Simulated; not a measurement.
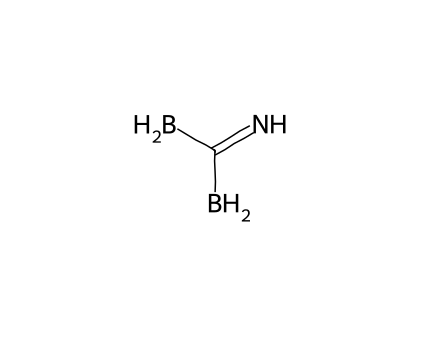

Source: calculation with the program.

2D structure.

> Transcribe the drawing into SMILES.

BC(B)=N

> What is the molecular formula?

CH5B2N.

> An optimisation with PBE0-D4/def2-TZVP gave a structure of which point group?

Cs.

Timing: the PBE0-D4/def2-TZVP relaxation behind this (9 atoms in its input) took 40 s (wall time) on 2 threads of Arm Neoverse V2. The host was shared, and the program was a development build.
